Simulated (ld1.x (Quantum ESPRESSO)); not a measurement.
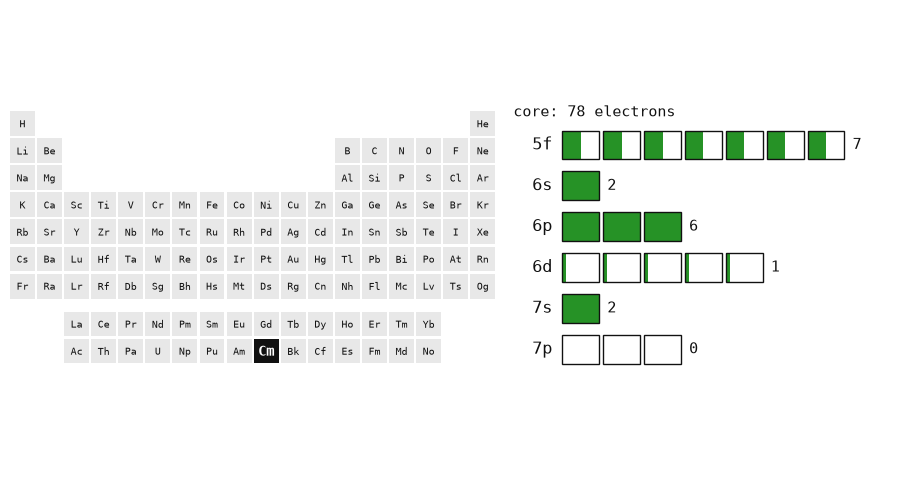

*Left, the place of curium in the periodic table; right, the valence shells of the reference configuration: a box for each of the 2l + 1 orbitals, shaded by the share of the shell that is filled, with the electron count at the right.*

## Pseudopotential generation: Cm (part 1 of 2)

- system: curium (Cm, Z = 96), core [Xe] 4f14 5d10, reference valence 5f7 6s2 6p6 6d1 7s2 7p0, valence charge 18.
- method: PAW potential, PBE, fully relativistic, made with ld1.x (Quantum ESPRESSO) 7.5

**The input**
```
 &input
   title='Cm', zed=96., rel=2, dft='PBE', iswitch=3,
   config='[Rn] 5f7 6d1 7s2 7p0', rel_dist='average',
   nld=7, rlderiv=3.65, eminld=-6.0, emaxld=5.0, deld=0.02
 /
 &inputp
   pseudotype=3, lpaw=.true., tm=.true., lloc=-1, rcloc=2.15,
   nlcc=.true., new_core_ps=.true., rcore=0.65,
   which_augfun='BESSEL', rmatch_augfun=0.70,
   file_pseudopw='Cm.UPF', file_wfcaegen='ae.wfc', file_wfcncgen='nc.wfc', file_beta='beta', file_chi='chi', file_wfcusgen='us.wfc'
 /
8
6S  1  0   2.00   0.00  2.10  2.40  0.0
7S  2  0   2.00   0.00  2.10  2.40  0.0
6P  2  1   6.00   0.00  2.65  3.35  0.0
7P  3  1   0.00   0.00  2.65  3.35  0.0
6D  3  2   1.00   0.00  1.95  2.65  0.0
6D  3  2   0.00   0.40  1.95  2.65  0.0
5F  4  3   7.00   0.00  1.00  1.15  0.0
5F  4  3   0.00   0.10  1.00  1.15  0.0
 &test
   configts(1)='5f7 6s2 6p6 6d1 7s2 7p0'
 /
```

**Input of the test run**
```
 &input
   title='Cm', zed=96., rel=2, dft='PBE', iswitch=2,
   config='[Rn] 5f7 6d1 7s2 7p0', rel_dist='average'
 /
 &test
   file_pseudo='Cm.UPF', nconf=8,
   configts(1)='5f7 6s2 6p6 6d1 7s2 7p0',
   configts(2)='5f7 6s2 6p6 6d1 7s1 7p0',
   configts(3)='5f7 6s2 6p6 6d1 7s0 7p0',
   configts(4)='5f7 6s2 6p6 6d0 7s0 7p0',
   configts(5)='5f7 6s2 6p6 6d1 7s0 7p1',
   configts(6)='5f6 6s2 6p6 6d0 7s0 7p0',
   configts(7)='5f7 6s2 6p6 6d2 7s1 7p0',
   configts(8)='5f7 6s2 6p6 6d1 7s0 7p2'
 /
```

Hardware: 1 CPU thread, shared host.

Run as:
```bash
ld1.x < Cm.in > Cm.out
```

**The program's output**
```
     Program LD1 v.7.5
 classical turning point too close to mesh           7           0          -1
 classical turning point too close to mesh           7           1           1
 classical turning point too close to mesh           7           1          -2
 classical turning point too close to mesh           5           3           3
 classical turning point too close to mesh           5           3          -4
 classical turning point too close to mesh           6           2           2
 classical turning point too close to mesh           6           2          -3
 classical turning point too close to mesh           7           1          -2
 state nlj           6           2   1.5000000000000000       not converged
 state nlj           6           2   2.5000000000000000       not converged
 state nlj           7           1   1.5000000000000000       not converged
 state nlj           5           3   2.5000000000000000       not converged
 state nlj           5           3   3.5000000000000000       not converged
 state nlj           6           2   1.5000000000000000       not converged
 state nlj           6           2   2.5000000000000000       not converged
 state nlj           7           1  0.50000000000000000       not converged
 state nlj           7           1   1.5000000000000000       not converged
 classical turning point too close to mesh           7           1           1
     --------------------------- All-electron run ----------------------------

     Cm
     dirac relativistic calculation

     atomic number is 96.00
     dft =PBE   lsd =0 sic =0 latt =0  beta=0.20 tr2=1.0E-14
     Exchange-correlation= PBE
                           (   1   4   3   4   0   0   0)
     mesh =1295 r(mesh) = 100.54967 a.u. xmin = -7.00 dx = 0.01250
     1 Ry =  13.60569312 eV, c = 137.03599908

     n l j   nl                  e(Ry)          e(Ha)          e(eV)
     Spin orbit split results
     1 0 0.5 1S 1( 2.00)     -9455.0725     -4727.5363   -128642.8152
     2 0 0.5 2S 1( 2.00)     -1794.9939      -897.4970    -24422.1363
     2 1 0.5 2P 1( 2.00)     -1732.4220      -866.2110    -23570.8023
     2 1 1.5 2P 1( 4.00)     -1383.6993      -691.8497    -18826.1883
     3 0 0.5 3S 1( 2.00)      -459.4380      -229.7190     -6250.9722
     3 1 0.5 3P 1( 2.00)      -431.1409      -215.5704     -5865.9707
     3 1 1.5 3P 1( 4.00)      -349.8785      -174.9392     -4760.3390
     4 0 0.5 4S 1( 2.00)      -120.1543       -60.0771     -1634.7820
     4 1 0.5 4P 1( 2.00)      -107.2728       -53.6364     -1459.5214
     4 1 1.5 4P 1( 4.00)       -85.6315       -42.8158     -1165.0766
     3 2 1.5 3D 1( 4.00)      -306.1339      -153.0670     -4165.1644
     3 2 2.5 3D 1( 6.00)      -290.0786      -145.0393     -3946.7201
     5 0 0.5 5S 1( 2.00)       -27.3691       -13.6845      -372.3751
     5 1 0.5 5P 1( 2.00)       -22.2156       -11.1078      -302.2587
     5 1 1.5 5P 1( 4.00)       -16.8278        -8.4139      -228.9537
     4 2 1.5 4D 1( 4.00)       -65.4560       -32.7280      -890.5746
     4 2 2.5 4D 1( 6.00)       -61.5404       -30.7702      -837.3003
     6 0 0.5 6S 1( 2.00)        -4.0953        -2.0476       -55.7190
     5 2 1.5 5D 1( 4.00)        -9.3309        -4.6655      -126.9539
     5 2 2.5 5D 1( 6.00)        -8.5269        -4.2634      -116.0141
     4 3 2.5 4F 1( 6.00)       -34.9778       -17.4889      -475.8973
     4 3 3.5 4F 1( 8.00)       -33.9206       -16.9603      -461.5135
     6 1 0.5 6P 1( 2.00)        -2.5735        -1.2867       -35.0140
     6 1 1.5 6P 1( 4.00)        -1.7010        -0.8505       -23.1437
     5 3 2.5 5F 1( 3.00)        -0.5450        -0.2725        -7.4151
     5 3 3.5 5F 1( 4.00)        -0.4425        -0.2213        -6.0206
     6 2 1.5 6D 1( 0.40)        -0.1746        -0.0873        -2.3750
     6 2 2.5 6D 1( 0.60)        -0.1326        -0.0663        -1.8047
     7 0 0.5 7S 1( 2.00)        -0.3334        -0.1667        -4.5359
     7 1 0.5 7P 1( 0.00)        -0.1194        -0.0597        -1.6246
     7 1 1.5 7P 1( 0.00)        -0.0718        -0.0359        -0.9768
     Averaged results
     1 0     1S 1( 2.00)     -9455.0725     -4727.5363   -128642.8152
     2 0     2S 1( 2.00)     -1794.9939      -897.4970    -24422.1363
     2 1     2P 1( 6.00)     -1499.9402      -749.9701    -20407.7263
     3 0     3S 1( 2.00)      -459.4380      -229.7190     -6250.9722
     3 1     3P 1( 6.00)      -376.9659      -188.4830     -5128.8829
     4 0     4S 1( 2.00)      -120.1543       -60.0771     -1634.7820
     4 1     4P 1( 6.00)       -92.8453       -46.4227     -1263.2248
     3 2     3D 1(10.00)      -296.5007      -148.2504     -4034.0978
     5 0     5S 1( 2.00)       -27.3691       -13.6845      -372.3751
     5 1     5P 1( 6.00)       -18.6237        -9.3119      -253.3887
     4 2     4D 1(10.00)       -63.1067       -31.5533      -858.6100
     6 0     6S 1( 2.00)        -4.0953        -2.0476       -55.7190
     5 2     5D 1(10.00)        -8.8485        -4.4243      -120.3900
     4 3     4F 1(14.00)       -34.3737       -17.1868      -467.6780
     6 1     6P 1( 6.00)        -1.9918        -0.9959       -27.1005
     5 3     5F 1( 7.00)        -0.4864        -0.2432        -6.6183
     6 2     6D 1( 1.00)        -0.1494        -0.0747        -2.0329
     7 0     7S 1( 2.00)        -0.3334        -0.1667        -4.5359
     7 1     7P 1( 0.00)        -0.0877        -0.0438        -1.1927

     final scf error:  7.5E-16 reached in  38 iterations

     Etot =  -62732.781041 Ry,  -31366.390521 Ha, -853522.967602 eV

     Ekin =   79009.128097 Ry,   39504.564048 Ha, 1074973.950798 eV
     Encl = -163923.614819 Ry,  -81961.807410 Ha,-2230294.398842 eV
     Eh   =   23218.798564 Ry,   11609.399282 Ha,  315907.847947 eV
     Exc  =   -1037.092883 Ry,    -518.546441 Ha,  -14110.367504 eV

     normalization and overlap integrals

     s(1S/1S) =  1.000000  <r> =   0.0128  <r2> =    0.0002  r(max) =   0.0075
     s(2S/2S) =  1.000000  <r> =   0.0528  <r2> =    0.0034  r(max) =   0.0450
     s(2P/2P) =  1.000000  <r> =   0.0425  <r2> =    0.0023  r(max) =   0.0325
     s(2P/2P) =  1.000000  <r> =   0.0533  <r2> =    0.0035  r(max) =   0.0417
     s(3S/3S) =  1.000000  <r> =   0.1378  <r2> =    0.0219  r(max) =   0.1285
     s(3P/3P) =  1.000000  <r> =   0.1292  <r2> =    0.0196  r(max) =   0.1192
     s(3P/3P) =  1.000000  <r> =   0.1486  <r2> =    0.0257  r(max) =   0.1368
     s(4S/4S) =  1.000000  <r> =   0.2984  <r2> =    0.1007  r(max) =   0.2860
     s(4P/4P) =  1.000000  <r> =   0.2961  <r2> =    0.1000  r(max) =   0.2824
     s(4P/4P) =  1.000000  <r> =   0.3337  <r2> =    0.1265  r(max) =   0.3161
     s(3D/3D) =  1.000000  <r> =   0.1278  <r2> =    0.0192  r(max) =   0.1052
     s(3D/3D) =  1.000000  <r> =   0.1334  <r2> =    0.0208  r(max) =   0.1106
     s(5S/5S) =  1.000000  <r> =   0.6135  <r2> =    0.4210  r(max) =   0.5831
     s(5P/5P) =  1.000000  <r> =   0.6351  <r2> =    0.4531  r(max) =   0.5979
     s(5P/5P) =  1.000000  <r> =   0.7148  <r2> =    0.5735  r(max) =   0.6691
     s(4D/4D) =  1.000000  <r> =   0.3287  <r2> =    0.1245  r(max) =   0.3044
     s(4D/4D) =  1.000000  <r> =   0.3397  <r2> =    0.1327  r(max) =   0.3121
     s(6S/6S) =  1.000000  <r> =   1.3466  <r2> =    2.0267  r(max) =   1.2345
     s(5D/5D) =  1.000000  <r> =   0.7895  <r2> =    0.7078  r(max) =   0.7212
     s(5D/5D) =  1.000000  <r> =   0.8171  <r2> =    0.7581  r(max) =   0.7395
     s(4F/4F) =  1.000000  <r> =   0.3250  <r2> =    0.1232  r(max) =   0.2653
     s(4F/4F) =  1.000000  <r> =   0.3303  <r2> =    0.1271  r(max) =   0.2686
     s(6P/6P) =  1.000000  <r> =   1.5018  <r2> =    2.5383  r(max) =   1.3474
     s(6P/6P) =  1.000000  <r> =   1.7582  <r2> =    3.4902  r(max) =   1.5460
     s(5F/5F) =  1.000000  <r> =   1.2144  <r2> =    1.8212  r(max) =   0.9145
     s(5F/5F) =  1.000000  <r> =   1.2560  <r2> =    1.9642  r(max) =   0.9260
     s(6D/6D) =  1.000000  <r> =   3.0450  <r2> =   11.3086  r(max) =   2.1666
     s(6D/6D) =  1.000000  <r> =   3.3323  <r2> =   13.6631  r(max) =   2.3353
     s(7S/7S) =  1.000000  <r> =   3.8287  <r2> =   16.6313  r(max) =   3.2322
     s(7P/7P) =  1.000000  <r> =   5.1848  <r2> =   31.0725  r(max) =   4.2024
     s(7P/7P) =  1.000000  <r> =   6.2897  <r2> =   45.8154  r(max) =   5.0061

     ------------------------ End of All-electron run ------------------------

     --------------------- Generating PAW atomic setup --------------------

      Generating local potential from pseudized AE potential:
      Matching radius rcloc =   2.1500

      Local pseudo, rcloc= 2.140 Estimated cut-off energy=     5.53 Ry

      Computing core charge for nlcc:

       r > 0.65 : true rho core
      Core charge pseudized with two Bessel functions
      Integrated core pseudo-charge :  28.65

     Fully relativistic calculation: |psi|^2

     Wfc 6S LC norm =  0.99964756 SC norm =  0.00035244 missing  0.00000000
     Speed at rcutus      0.400 a.u.,  v/c =  0.002920,  (v/c)^2 = -0.00000853

     Wfc 7S LC norm =  0.99996042 SC norm =  0.00003810 missing  0.00000148
     Speed at rcutus      0.516 a.u.,  v/c =  0.003764,  (v/c)^2 =  0.00001417

     Wfc 6P LC norm =  0.99971845 SC norm =  0.00028154 missing  0.00000001
     Speed at rcutus      0.137 a.u.,  v/c =  0.001002,  (v/c)^2 = -0.00000100

     Wfc 6P LC norm =  0.99979523 SC norm =  0.00020469 missing  0.00000008
     Speed at rcutus      0.195 a.u.,  v/c =  0.001420,  (v/c)^2 = -0.00000202

     Wfc 7P LC norm =  0.99998009 SC norm =  0.00001978 missing  0.00000014
     Speed at rcutus      0.340 a.u.,  v/c =  0.002482,  (v/c)^2 =  0.00000616

     Wfc 7P LC norm =  0.99998661 SC norm =  0.00001150 missing  0.00000189
     Speed at rcutus      0.249 a.u.,  v/c =  0.001816,  (v/c)^2 =  0.00000330

     Wfc 6D LC norm =  0.99993134 SC norm =  0.00006864 missing  0.00000002
     Speed at rcutus      0.586 a.u.,  v/c =  0.004273,  (v/c)^2 =  0.00001826

     Wfc 6D LC norm =  0.99994278 SC norm =  0.00005470 missing  0.00000252
     Speed at rcutus      0.583 a.u.,  v/c =  0.004255,  (v/c)^2 =  0.00001810

     Wfc 5F LC norm =  0.99957970 SC norm =  0.00042030 missing  0.00000000
     Speed at rcutus      2.889 a.u.,  v/c =  0.021083,  (v/c)^2 =  0.00044450

     Wfc 5F LC norm =  0.99960101 SC norm =  0.00039890 missing  0.00000009
     Speed at rcutus      2.893 a.u.,  v/c =  0.021113,  (v/c)^2 =  0.00044575
      Wfc-us  6S rcutus= 2.425  Estimated cut-off energy=     9.80 Ry
      Wfc-us  7S rcutus= 2.425  Estimated cut-off energy=    19.82 Ry
      Wfc-us  6P rcutus= 3.356  Estimated cut-off energy=     8.14 Ry
      Wfc-us  6P rcutus= 3.356  Estimated cut-off energy=     7.87 Ry
      Wfc-us  7P rcutus= 3.356  Estimated cut-off energy=     6.31 Ry
      Wfc-us  7P rcutus= 3.356  Estimated cut-off energy=    14.73 Ry
      Wfc-us  6D rcutus= 2.680  Estimated cut-off energy=    15.76 Ry
      Wfc-us  6D rcutus= 2.680  Estimated cut-off energy=    15.64 Ry
      Wfc-us  6D rcutus= 2.680  Estimated cut-off energy=    17.65 Ry
      Wfc-us  6D rcutus= 2.680  Estimated cut-off energy=    17.12 Ry
      Wfc-us  5F rcutus= 1.145  Estimated cut-off energy=   118.48 Ry
      Wfc-us  5F rcutus= 1.145  Estimated cut-off energy=   118.23 Ry
      Wfc-us  5F rcutus= 1.145  Estimated cut-off energy=   120.33 Ry
      Wfc-us  5F rcutus= 1.145  Estimated cut-off energy=   119.71 Ry

     Required augmentation: BESSEL   radius:    0.700000
     Suggested rho cutoff for augmentation: 312.48 Ry

     Estimated PAW energy =-1198.541908 Ryd

     The PAW screened D coefficients
     4.70259     4.32334     0.00000     0.00000     0.00000     0.00000
     0.00000     0.00000     0.00000     0.00000     0.00000     0.00000
     0.00000     0.00000
     4.32334     2.81291     0.00000     0.00000     0.00000     0.00000
     0.00000     0.00000     0.00000     0.00000     0.00000     0.00000
     0.00000     0.00000
     0.00000     0.00000    -1.98040     0.00000    -0.30744     0.00000
     0.00000     0.00000     0.00000     0.00000     0.00000     0.00000
     0.00000     0.00000
     0.00000     0.00000     0.00000    -0.56398     0.00000     1.02857
     0.00000     0.00000     0.00000     0.00000     0.00000     0.00000
     0.00000     0.00000
     0.00000     0.00000    -0.30744     0.00000     0.12615     0.00000
     0.00000     0.00000     0.00000     0.00000     0.00000     0.00000
     0.00000     0.00000
     0.00000     0.00000     0.00000     1.02857     0.00000     1.08451
     0.00000     0.00000     0.00000     0.00000     0.00000     0.00000
     0.00000     0.00000
     0.00000     0.00000     0.00000     0.00000     0.00000     0.00000
     0.22546     0.00000     0.19090     0.00000     0.00000     0.00000
     0.00000     0.00000
     0.00000     0.00000     0.00000     0.00000     0.00000     0.00000
     0.00000     0.22270     0.00000     0.19896     0.00000     0.00000
     0.00000     0.00000
     0.00000     0.00000     0.00000     0.00000     0.00000     0.00000
     0.19090     0.00000     0.16519     0.00000     0.00000     0.00000
     0.00000     0.00000
     0.00000     0.00000     0.00000     0.00000     0.00000     0.00000
     0.00000     0.19896     0.00000     0.18068     0.00000     0.00000
     0.00000     0.00000
     0.00000     0.00000     0.00000     0.00000     0.00000     0.00000
     0.00000     0.00000     0.00000     0.00000    -7.06842     0.00000
    -4.80763     0.00000
     0.00000     0.00000     0.00000     0.00000     0.00000     0.00000
     0.00000     0.00000     0.00000     0.00000     0.00000    -6.67226
     0.00000    -4.65137
     0.00000     0.00000     0.00000     0.00000     0.00000     0.00000
     0.00000     0.00000     0.00000     0.00000    -4.80763     0.00000
    -3.27590     0.00000
     0.00000     0.00000     0.00000     0.00000     0.00000     0.00000
     0.00000     0.00000     0.00000     0.00000     0.00000    -4.65137
     0.00000    -3.24668

     The PAW descreened D coefficients (US)
     0.01893    -3.73114     0.00000     0.00000     0.00000     0.00000
     0.00000     0.00000     0.00000     0.00000     0.00000     0.00000
     0.00000     0.00000
    -3.73114    -3.55959     0.00000     0.00000     0.00000     0.00000
     0.00000     0.00000     0.00000     0.00000     0.00000     0.00000
     0.00000     0.00000
     0.00000     0.00000    16.13392     0.00000     3.74130     0.00000
     0.00000     0.00000     0.00000     0.00000     0.00000     0.00000
     0.00000     0.00000
     0.00000     0.00000     0.00000    11.41455     0.00000    -4.32950
     0.00000     0.00000     0.00000     0.00000     0.00000     0.00000
     0.00000     0.00000
     0.00000     0.00000     3.74130     0.00000    -0.01353     0.00000
     0.00000     0.00000     0.00000     0.00000     0.00000     0.00000
     0.00000     0.00000
     0.00000     0.00000     0.00000    -4.32950     0.00000    -6.68184
     0.00000     0.00000     0.00000     0.00000     0.00000     0.00000
     0.00000     0.00000
     0.00000     0.00000     0.00000     0.00000     0.00000     0.00000
     0.05812     0.00000     0.14154     0.00000     0.00000     0.00000
     0.00000     0.00000
     0.00000     0.00000     0.00000     0.00000     0.00000     0.00000
     0.00000    -0.18294     0.00000    -0.08807     0.00000     0.00000
     0.00000     0.00000
     0.00000     0.00000     0.00000     0.00000     0.00000     0.00000
     0.14154     0.00000     0.19233     0.00000     0.00000     0.00000
     0.00000     0.00000
     0.00000     0.00000     0.00000     0.00000     0.00000     0.00000
     0.00000    -0.08807     0.00000    -0.01380     0.00000     0.00000
     0.00000     0.00000
     0.00000     0.00000     0.00000     0.00000     0.00000     0.00000
     0.00000     0.00000     0.00000     0.00000    -4.04786     0.00000
    -2.73023     0.00000
     0.00000     0.00000     0.00000     0.00000     0.00000     0.00000
     0.00000     0.00000     0.00000     0.00000     0.00000    -3.90045
     0.00000    -2.70475
     0.00000     0.00000     0.00000     0.00000     0.00000     0.00000
     0.00000     0.00000     0.00000     0.00000    -2.73023     0.00000
    -1.83177     0.00000
     0.00000     0.00000     0.00000     0.00000     0.00000     0.00000
     0.00000     0.00000     0.00000     0.00000     0.00000    -2.70475
     0.00000    -1.87143
```

(Continued in part 2.) Outcome of the run: generated; ld1.x warns of wrong node counts.

Timing: the calculation behind this needed 4.8 s (wall time) on one thread (processor not recorded).
